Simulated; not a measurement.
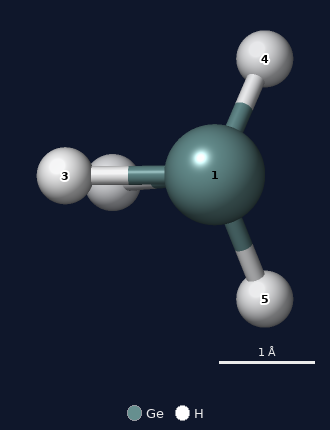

The starting structure (ball-and-stick view, seen on its broad side; atoms are numbered from 1 in the order of the input). Sticks mark near contacts.

## Molecular dynamics of GeH4 (part 1 of 4)

- system: GeH4
- method: RKS PBE/def2-SVP

It belongs to a series of runs on one base structure; here: dynamics from the highest image of the converged band. Figures and captions count atoms from 1; the log counts them from 0 in places.

Input file
```yaml
crystal:
  periodic: [false, false, false]
  atoms:
    - { symbol: Ge, position_ang: [0.263181, 0.0, -0.501188] }
    - { symbol: H, position_ang: [0.558219, 0.0, 1.204796] }
    - { symbol: H, position_ang: [1.559177, 0.0, 0.409211] }
    - { symbol: H, position_ang: [-0.552338, 1.267068, -0.10506] }
    - { symbol: H, position_ang: [-0.552338, -1.267068, -0.10506] }
basis:
  gaussian: { orbitals: def2-SVP }
hamiltonian:
  xc: pbe
md:
  timestep: 0.5
  n_steps: 200
  ensemble: nve
  temperature: 100.0
  initial_velocities: maxwell_boltzmann
  seed: 10656
```

Hardware: 1 thread of Arm Neoverse V1, 24 GiB of memory available, shared host.

Launched with:
```bash
dft run input.yaml --threads 1 --pin off --max-ram 2048MiB --backend cpu --events-out ev --progress --plain --runs-dir out
```

Log
```
Engine: dft, aarch64-unknown-linux-gnu
Functional definition: PBE
  parameter kappa = 0.804
  parameter beta = 0.06672455060314922
  exchange = pbe_x(kappa = kappa, mu = beta*pi^2/3)
  correlation = pbe_c(beta = beta)
583 factors; their error is unknown
mean field evaluation 1: about -56564.0943 eV, gradient 2.0e1 eV
mean field evaluation 2: about -56563.8582 eV, gradient 2.2e1 eV
mean field evaluation 4: about -56564.8545 eV, gradient 1.2e0 eV
mean field evaluation 8: about -56564.8271 eV, gradient 1.5e-2 eV
mean field -56564.82714696 eV, -2078.7190566339 hartree, gradient 6.9e-6 eV, S^2 0.000000; 0 other end points of the search recorded, 0 dependent functions left out
the calculation of the forces begins
reference -56564.82717477 eV, -2078.7190576560 hartree; 18, 18 occupied and 34, 34 virtual orbitals, 583 factors
md step     0: t =     0.00 fs  T =   100.0 K  F+E_penalty+E_count = -56564.82714696 eV  E_kin = 0.038778 eV  conserved = -56564.78836896 eV  (24 SCF iters)
these checks for a lower state are left out or cut short: starts, cluster_reference, orbital_swaps, neighbouring_geometries, increment
583 factors; their error is unknown
mean field evaluation 16: about -56564.8604 eV, gradient 3.4e-1 eV
mean field -56564.82694424 eV, -2078.7190491841 hartree, gradient 2.0e-5 eV, S^2 0.000000; 0 other end points of the search recorded, 0 dependent functions left out
the calculation of the forces begins
reference -56564.82697202 eV, -2078.7190502050 hartree; 18, 18 occupied and 34, 34 virtual orbitals, 583 factors
md step     1: t =     0.50 fs  T =    99.5 K  F+E_penalty+E_count = -56564.82694424 eV  E_kin = 0.038579 eV  conserved = -56564.78836566 eV  (27 SCF iters)
[... from here on the SCF iterations and repeated set-up lines of each step are left out, up to the last step ...]
md step     2: t =     1.00 fs  T =    97.5 K  F+E_penalty+E_count = -56564.82614578 eV  E_kin = 0.037789 eV  conserved = -56564.78835637 eV  (27 SCF iters)
md step     3: t =     1.50 fs  T =    94.3 K  F+E_penalty+E_count = -56564.82489714 eV  E_kin = 0.036554 eV  conserved = -56564.78834264 eV  (27 SCF iters)
md step     4: t =     2.00 fs  T =    90.5 K  F+E_penalty+E_count = -56564.82341449 eV  E_kin = 0.035088 eV  conserved = -56564.78832620 eV  (26 SCF iters)
md step     5: t =     2.50 fs  T =    86.8 K  F+E_penalty+E_count = -56564.82195812 eV  E_kin = 0.033649 eV  conserved = -56564.78830892 eV  (27 SCF iters)
md step     6: t =     3.00 fs  T =    83.8 K  F+E_penalty+E_count = -56564.82080288 eV  E_kin = 0.032510 eV  conserved = -56564.78829259 eV  (28 SCF iters)
md step     7: t =     3.50 fs  T =    82.3 K  F+E_penalty+E_count = -56564.82020948 eV  E_kin = 0.031931 eV  conserved = -56564.78827878 eV  (28 SCF iters)
md step     8: t =     4.00 fs  T =    82.9 K  F+E_penalty+E_count = -56564.82039955 eV  E_kin = 0.032131 eV  conserved = -56564.78826866 eV  (28 SCF iters)
md step     9: t =     4.50 fs  T =    85.8 K  F+E_penalty+E_count = -56564.82153692 eV  E_kin = 0.033274 eV  conserved = -56564.78826293 eV  (26 SCF iters)
md step    10: t =     5.00 fs  T =    91.4 K  F+E_penalty+E_count = -56564.82371694 eV  E_kin = 0.035455 eV  conserved = -56564.78826173 eV  (27 SCF iters)
md step    11: t =     5.50 fs  T =    99.8 K  F+E_penalty+E_count = -56564.82696462 eV  E_kin = 0.038700 eV  conserved = -56564.78826456 eV  (27 SCF iters)
md step    12: t =     6.00 fs  T =   110.8 K  F+E_penalty+E_count = -56564.83124232 eV  E_kin = 0.042972 eV  conserved = -56564.78827044 eV  (26 SCF iters)
md step    13: t =     6.50 fs  T =   124.3 K  F+E_penalty+E_count = -56564.83646605 eV  E_kin = 0.048188 eV  conserved = -56564.78827791 eV  (26 SCF iters)
md step    14: t =     7.00 fs  T =   139.9 K  F+E_penalty+E_count = -56564.84252918 eV  E_kin = 0.054244 eV  conserved = -56564.78828518 eV  (26 SCF iters)
md step    15: t =     7.50 fs  T =   157.4 K  F+E_penalty+E_count = -56564.84933131 eV  E_kin = 0.061041 eV  conserved = -56564.78829030 eV  (25 SCF iters)
md step    16: t =     8.00 fs  T =   176.7 K  F+E_penalty+E_count = -56564.85680886 eV  E_kin = 0.068517 eV  conserved = -56564.78829138 eV  (26 SCF iters)
md step    17: t =     8.50 fs  T =   197.7 K  F+E_penalty+E_count = -56564.86496409 eV  E_kin = 0.076677 eV  conserved = -56564.78828712 eV  (25 SCF iters)
md step    18: t =     9.00 fs  T =   220.8 K  F+E_penalty+E_count = -56564.87388710 eV  E_kin = 0.085610 eV  conserved = -56564.78827699 eV  (24 SCF iters)
md step    19: t =     9.50 fs  T =   246.3 K  F+E_penalty+E_count = -56564.88376719 eV  E_kin = 0.095506 eV  conserved = -56564.78826103 eV  (25 SCF iters)
md step    20: t =    10.00 fs  T =   275.0 K  F+E_penalty+E_count = -56564.89489078 eV  E_kin = 0.106651 eV  conserved = -56564.78824009 eV  (25 SCF iters)
md step    21: t =    10.50 fs  T =   307.9 K  F+E_penalty+E_count = -56564.90762463 eV  E_kin = 0.119409 eV  conserved = -56564.78821602 eV  (24 SCF iters)
md step    22: t =    11.00 fs  T =   346.1 K  F+E_penalty+E_count = -56564.92238512 eV  E_kin = 0.134193 eV  conserved = -56564.78819176 eV  (23 SCF iters)
md step    23: t =    11.50 fs  T =   390.5 K  F+E_penalty+E_count = -56564.93959676 eV  E_kin = 0.151427 eV  conserved = -56564.78817000 eV  (22 SCF iters)
md step    24: t =    12.00 fs  T =   442.3 K  F+E_penalty+E_count = -56564.95964943 eV  E_kin = 0.171496 eV  conserved = -56564.78815334 eV  (22 SCF iters)
md step    25: t =    12.50 fs  T =   502.1 K  F+E_penalty+E_count = -56564.98285967 eV  E_kin = 0.194716 eV  conserved = -56564.78814338 eV  (23 SCF iters)
md step    26: t =    13.00 fs  T =   570.7 K  F+E_penalty+E_count = -56565.00944528 eV  E_kin = 0.221305 eV  conserved = -56564.78814073 eV  (23 SCF iters)
md step    27: t =    13.50 fs  T =   648.2 K  F+E_penalty+E_count = -56565.03951711 eV  E_kin = 0.251372 eV  conserved = -56564.78814473 eV  (23 SCF iters)
md step    28: t =    14.00 fs  T =   734.8 K  F+E_penalty+E_count = -56565.07309031 eV  E_kin = 0.284937 eV  conserved = -56564.78815368 eV  (22 SCF iters)
md step    29: t =    14.50 fs  T =   830.2 K  F+E_penalty+E_count = -56565.11011218 eV  E_kin = 0.321947 eV  conserved = -56564.78816519 eV  (22 SCF iters)
md step    30: t =    15.00 fs  T =   934.4 K  F+E_penalty+E_count = -56565.15050042 eV  E_kin = 0.362324 eV  conserved = -56564.78817672 eV  (22 SCF iters)
md step    31: t =    15.50 fs  T =  1047.0 K  F+E_penalty+E_count = -56565.19418397 eV  E_kin = 0.405998 eV  conserved = -56564.78818612 eV  (22 SCF iters)
md step    32: t =    16.00 fs  T =  1168.0 K  F+E_penalty+E_count = -56565.24113819 eV  E_kin = 0.452946 eV  conserved = -56564.78819198 eV  (22 SCF iters)
md step    33: t =    16.50 fs  T =  1297.7 K  F+E_penalty+E_count = -56565.29140822 eV  E_kin = 0.503214 eV  conserved = -56564.78819405 eV  (22 SCF iters)
md step    34: t =    17.00 fs  T =  1436.2 K  F+E_penalty+E_count = -56565.34511624 eV  E_kin = 0.556923 eV  conserved = -56564.78819296 eV  (22 SCF iters)
md step    35: t =    17.50 fs  T =  1584.0 K  F+E_penalty+E_count = -56565.40245301 eV  E_kin = 0.614262 eV  conserved = -56564.78819080 eV  (22 SCF iters)
md step    36: t =    18.00 fs  T =  1741.9 K  F+E_penalty+E_count = -56565.46365117 eV  E_kin = 0.675461 eV  conserved = -56564.78818971 eV  (22 SCF iters)
md step    37: t =    18.50 fs  T =  1910.2 K  F+E_penalty+E_count = -56565.52894672 eV  E_kin = 0.740753 eV  conserved = -56564.78819362 eV  (22 SCF iters)
md step    38: t =    19.00 fs  T =  2089.6 K  F+E_penalty+E_count = -56565.59852474 eV  E_kin = 0.810318 eV  conserved = -56564.78820669 eV  (22 SCF iters)
md step    39: t =    19.50 fs  T =  2280.2 K  F+E_penalty+E_count = -56565.67245834 eV  E_kin = 0.884225 eV  conserved = -56564.78823303 eV  (22 SCF iters)
md step    40: t =    20.00 fs  T =  2481.7 K  F+E_penalty+E_count = -56565.75064570 eV  E_kin = 0.962368 eV  conserved = -56564.78827744 eV  (22 SCF iters)
md step    41: t =    20.50 fs  T =  2693.3 K  F+E_penalty+E_count = -56565.83274643 eV  E_kin = 1.044403 eV  conserved = -56564.78834307 eV  (22 SCF iters)
md step    42: t =    21.00 fs  T =  2913.2 K  F+E_penalty+E_count = -56565.91813144 eV  E_kin = 1.129699 eV  conserved = -56564.78843223 eV  (22 SCF iters)
md step    43: t =    21.50 fs  T =  3139.2 K  F+E_penalty+E_count = -56566.00584954 eV  E_kin = 1.217305 eV  conserved = -56564.78854471 eV  (21 SCF iters)
md step    44: t =    22.00 fs  T =  3367.7 K  F+E_penalty+E_count = -56566.09462194 eV  E_kin = 1.305942 eV  conserved = -56564.78868007 eV  (21 SCF iters)
md step    45: t =    22.50 fs  T =  3594.9 K  F+E_penalty+E_count = -56566.18285891 eV  E_kin = 1.394026 eV  conserved = -56564.78883334 eV  (21 SCF iters)
md step    46: t =    23.00 fs  T =  3815.9 K  F+E_penalty+E_count = -56566.26871748 eV  E_kin = 1.479719 eV  conserved = -56564.78899847 eV  (21 SCF iters)
md step    47: t =    23.50 fs  T =  4025.5 K  F+E_penalty+E_count = -56566.35018298 eV  E_kin = 1.561014 eV  conserved = -56564.78916851 eV  (21 SCF iters)
md step    48: t =    24.00 fs  T =  4218.4 K  F+E_penalty+E_count = -56566.42516250 eV  E_kin = 1.635826 eV  conserved = -56564.78933686 eV  (21 SCF iters)
md step    49: t =    24.50 fs  T =  4389.3 K  F+E_penalty+E_count = -56566.49157689 eV  E_kin = 1.702080 eV  conserved = -56564.78949726 eV  (21 SCF iters)
md step    50: t =    25.00 fs  T =  4533.0 K  F+E_penalty+E_count = -56566.54744335 eV  E_kin = 1.757798 eV  conserved = -56564.78964505 eV  (21 SCF iters)
md step    51: t =    25.50 fs  T =  4644.8 K  F+E_penalty+E_count = -56566.59094084 eV  E_kin = 1.801164 eV  conserved = -56564.78977693 eV  (21 SCF iters)
md step    52: t =    26.00 fs  T =  4720.6 K  F+E_penalty+E_count = -56566.62046034 eV  E_kin = 1.830572 eV  conserved = -56564.78988840 eV  (21 SCF iters)
md step    53: t =    26.50 fs  T =  4757.0 K  F+E_penalty+E_count = -56566.63464634 eV  E_kin = 1.844668 eV  conserved = -56564.78997879 eV  (21 SCF iters)
md step    54: t =    27.00 fs  T =  4751.1 K  F+E_penalty+E_count = -56566.63242255 eV  E_kin = 1.842378 eV  conserved = -56564.79004452 eV  (21 SCF iters)
md step    55: t =    27.50 fs  T =  4701.0 K  F+E_penalty+E_count = -56566.61304531 eV  E_kin = 1.822962 eV  conserved = -56564.79008333 eV  (21 SCF iters)
md step    56: t =    28.00 fs  T =  4605.9 K  F+E_penalty+E_count = -56566.57615878 eV  E_kin = 1.786071 eV  conserved = -56564.79008797 eV  (21 SCF iters)
md step    57: t =    28.50 fs  T =  4466.0 K  F+E_penalty+E_count = -56566.52186692 eV  E_kin = 1.731810 eV  conserved = -56564.79005686 eV  (21 SCF iters)
md step    58: t =    29.00 fs  T =  4282.8 K  F+E_penalty+E_count = -56566.45077984 eV  E_kin = 1.660792 eV  conserved = -56564.78998768 eV  (21 SCF iters)
md step    59: t =    29.50 fs  T =  4059.4 K  F+E_penalty+E_count = -56566.36404991 eV  E_kin = 1.574167 eV  conserved = -56564.78988257 eV  (21 SCF iters)
md step    60: t =    30.00 fs  T =  3800.2 K  F+E_penalty+E_count = -56566.26336707 eV  E_kin = 1.473623 eV  conserved = -56564.78974377 eV  (21 SCF iters)
md step    61: t =    30.50 fs  T =  3510.6 K  F+E_penalty+E_count = -56566.15092328 eV  E_kin = 1.361347 eV  conserved = -56564.78957638 eV  (22 SCF iters)
md step    62: t =    31.00 fs  T =  3197.6 K  F+E_penalty+E_count = -56566.02933797 eV  E_kin = 1.239950 eV  conserved = -56564.78938766 eV  (21 SCF iters)
md step    63: t =    31.50 fs  T =  2868.6 K  F+E_penalty+E_count = -56565.90155756 eV  E_kin = 1.112373 eV  conserved = -56564.78918471 eV  (21 SCF iters)
md step    64: t =    32.00 fs  T =  2531.8 K  F+E_penalty+E_count = -56565.77074550 eV  E_kin = 0.981770 eV  conserved = -56564.78897568 eV  (22 SCF iters)
md step    65: t =    32.50 fs  T =  2195.6 K  F+E_penalty+E_count = -56565.64016517 eV  E_kin = 0.851398 eV  conserved = -56564.78876759 eV  (22 SCF iters)
md step    66: t =    33.00 fs  T =  1868.3 K  F+E_penalty+E_count = -56565.51307185 eV  E_kin = 0.724505 eV  conserved = -56564.78856649 eV  (22 SCF iters)
md step    67: t =    33.50 fs  T =  1558.2 K  F+E_penalty+E_count = -56565.39261749 eV  E_kin = 0.604240 eV  conserved = -56564.78837720 eV  (22 SCF iters)
md step    68: t =    34.00 fs  T =  1272.8 K  F+E_penalty+E_count = -56565.28176934 eV  E_kin = 0.493564 eV  conserved = -56564.78820493 eV  (22 SCF iters)
md step    69: t =    34.50 fs  T =  1019.1 K  F+E_penalty+E_count = -56565.18323675 eV  E_kin = 0.395184 eV  conserved = -56564.78805320 eV  (22 SCF iters)
md step    70: t =    35.00 fs  T =   803.3 K  F+E_penalty+E_count = -56565.09941229 eV  E_kin = 0.311487 eV  conserved = -56564.78792480 eV  (22 SCF iters)
md step    71: t =    35.50 fs  T =   630.5 K  F+E_penalty+E_count = -56565.03232432 eV  E_kin = 0.244502 eV  conserved = -56564.78782186 eV  (22 SCF iters)
md step    72: t =    36.00 fs  T =   505.1 K  F+E_penalty+E_count = -56564.98360325 eV  E_kin = 0.195857 eV  conserved = -56564.78774577 eV  (22 SCF iters)
md step    73: t =    36.50 fs  T =   430.1 K  F+E_penalty+E_count = -56564.95446421 eV  E_kin = 0.166767 eV  conserved = -56564.78769764 eV  (22 SCF iters)
md step    74: t =    37.00 fs  T =   407.5 K  F+E_penalty+E_count = -56564.94570229 eV  E_kin = 0.158027 eV  conserved = -56564.78767566 eV  (22 SCF iters)
md step    75: t =    37.50 fs  T =   438.5 K  F+E_penalty+E_count = -56564.95770797 eV  E_kin = 0.170030 eV  conserved = -56564.78767821 eV  (22 SCF iters)
md step    76: t =    38.00 fs  T =   522.9 K  F+E_penalty+E_count = -56564.99048829 eV  E_kin = 0.202785 eV  conserved = -56564.78770362 eV  (22 SCF iters)
md step    77: t =    38.50 fs  T =   660.0 K  F+E_penalty+E_count = -56565.04368748 eV  E_kin = 0.255937 eV  conserved = -56564.78775069 eV  (22 SCF iters)
md step    78: t =    39.00 fs  T =   847.8 K  F+E_penalty+E_count = -56565.11659208 eV  E_kin = 0.328770 eV  conserved = -56564.78782193 eV  (22 SCF iters)
md step    79: t =    39.50 fs  T =  1083.5 K  F+E_penalty+E_count = -56565.20809345 eV  E_kin = 0.420171 eV  conserved = -56564.78792261 eV  (22 SCF iters)
md step    80: t =    40.00 fs  T =  1363.0 K  F+E_penalty+E_count = -56565.31659937 eV  E_kin = 0.528538 eV  conserved = -56564.78806182 eV  (22 SCF iters)
md step    81: t =    40.50 fs  T =  1680.5 K  F+E_penalty+E_count = -56565.43989794 eV  E_kin = 0.651648 eV  conserved = -56564.78825004 eV  (22 SCF iters)
md step    82: t =    41.00 fs  T =  2028.3 K  F+E_penalty+E_count = -56565.57500994 eV  E_kin = 0.786515 eV  conserved = -56564.78849485 eV  (22 SCF iters)
md step    83: t =    41.50 fs  T =  2396.4 K  F+E_penalty+E_count = -56565.71808889 eV  E_kin = 0.929293 eV  conserved = -56564.78879625 eV  (21 SCF iters)
md step    84: t =    42.00 fs  T =  2773.0 K  F+E_penalty+E_count = -56565.86444283 eV  E_kin = 1.075300 eV  conserved = -56564.78914269 eV  (21 SCF iters)
md step    85: t =    42.50 fs  T =  3144.1 K  F+E_penalty+E_count = -56566.00873029 eV  E_kin = 1.219219 eV  conserved = -56564.78951104 eV  (21 SCF iters)
md step    86: t =    43.00 fs  T =  3495.4 K  F+E_penalty+E_count = -56566.14533019 eV  E_kin = 1.355460 eV  conserved = -56564.78986983 eV  (21 SCF iters)
md step    87: t =    43.50 fs  T =  3813.1 K  F+E_penalty+E_count = -56566.26883423 eV  E_kin = 1.478652 eV  conserved = -56564.79018241 eV  (21 SCF iters)
md step    88: t =    44.00 fs  T =  4085.2 K  F+E_penalty+E_count = -56566.37457860 eV  E_kin = 1.584159 eV  conserved = -56564.79041954 eV  (21 SCF iters)
md step    89: t =    44.50 fs  T =  4302.8 K  F+E_penalty+E_count = -56566.45908744 eV  E_kin = 1.668525 eV  conserved = -56564.79056236 eV  (21 SCF iters)
md step    90: t =    45.00 fs  T =  4460.6 K  F+E_penalty+E_count = -56566.52035444 eV  E_kin = 1.729750 eV  conserved = -56564.79060456 eV  (20 SCF iters)
md step    91: t =    45.50 fs  T =  4557.7 K  F+E_penalty+E_count = -56566.55792443 eV  E_kin = 1.767372 eV  conserved = -56564.79055259 eV  (21 SCF iters)
md step    92: t =    46.00 fs  T =  4596.3 K  F+E_penalty+E_count = -56566.57278518 eV  E_kin = 1.782361 eV  conserved = -56564.79042416 eV  (21 SCF iters)
md step    93: t =    46.50 fs  T =  4582.2 K  F+E_penalty+E_count = -56566.56710560 eV  E_kin = 1.776867 eV  conserved = -56564.79023816 eV  (21 SCF iters)
md step    94: t =    47.00 fs  T =  4522.9 K  F+E_penalty+E_count = -56566.54390105 eV  E_kin = 1.753882 eV  conserved = -56564.79001911 eV  (21 SCF iters)
md step    95: t =    47.50 fs  T =  4427.4 K  F+E_penalty+E_count = -56566.50666360 eV  E_kin = 1.716876 eV  conserved = -56564.78978713 eV  (21 SCF iters)
md step    96: t =    48.00 fs  T =  4305.2 K  F+E_penalty+E_count = -56566.45903368 eV  E_kin = 1.669473 eV  conserved = -56564.78956039 eV  (21 SCF iters)
md step    97: t =    48.50 fs  T =  4165.2 K  F+E_penalty+E_count = -56566.40451594 eV  E_kin = 1.615163 eV  conserved = -56564.78935251 eV  (21 SCF iters)
md step    98: t =    49.00 fs  T =  4015.4 K  F+E_penalty+E_count = -56566.34625829 eV  E_kin = 1.557084 eV  conserved = -56564.78917419 eV  (21 SCF iters)
md step    99: t =    49.50 fs  T =  3862.7 K  F+E_penalty+E_count = -56566.28688915 eV  E_kin = 1.497859 eV  conserved = -56564.78902998 eV  (21 SCF iters)
md step   100: t =    50.00 fs  T =  3712.1 K  F+E_penalty+E_count = -56566.22841931 eV  E_kin = 1.439495 eV  conserved = -56564.78892459 eV  (21 SCF iters)
md step   101: t =    50.50 fs  T =  3567.3 K  F+E_penalty+E_count = -56566.17217602 eV  E_kin = 1.383316 eV  conserved = -56564.78885990 eV  (21 SCF iters)
md step   102: t =    51.00 fs  T =  3429.6 K  F+E_penalty+E_count = -56566.11877635 eV  E_kin = 1.329940 eV  conserved = -56564.78883637 eV  (21 SCF iters)
md step   103: t =    51.50 fs  T =  3299.0 K  F+E_penalty+E_count = -56566.06813244 eV  E_kin = 1.279281 eV  conserved = -56564.78885119 eV  (22 SCF iters)
md step   104: t =    52.00 fs  T =  3173.5 K  F+E_penalty+E_count = -56566.01950185 eV  E_kin = 1.230601 eV  conserved = -56564.78890126 eV  (21 SCF iters)
md step   105: t =    52.50 fs  T =  3049.7 K  F+E_penalty+E_count = -56565.97157523 eV  E_kin = 1.182598 eV  conserved = -56564.78897694 eV  (21 SCF iters)
md step   106: t =    53.00 fs  T =  2923.2 K  F+E_penalty+E_count = -56565.92263007 eV  E_kin = 1.133564 eV  conserved = -56564.78906610 eV  (21 SCF iters)
md step   107: t =    53.50 fs  T =  2789.2 K  F+E_penalty+E_count = -56565.87074234 eV  E_kin = 1.081591 eV  conserved = -56564.78915154 eV  (21 SCF iters)
md step   108: t =    54.00 fs  T =  2642.9 K  F+E_penalty+E_count = -56565.81406522 eV  E_kin = 1.024849 eV  conserved = -56564.78921635 eV  (21 SCF iters)
md step   109: t =    54.50 fs  T =  2480.5 K  F+E_penalty+E_count = -56565.75113375 eV  E_kin = 0.961896 eV  conserved = -56564.78923810 eV  (21 SCF iters)
```

Cost: the PBE/def2-SVP dynamics run behind this (5 atoms in its input) needed 2.4 min (wall time) on one thread of Arm Neoverse V1. The machine was shared, so the time is rough. The program was a development build.
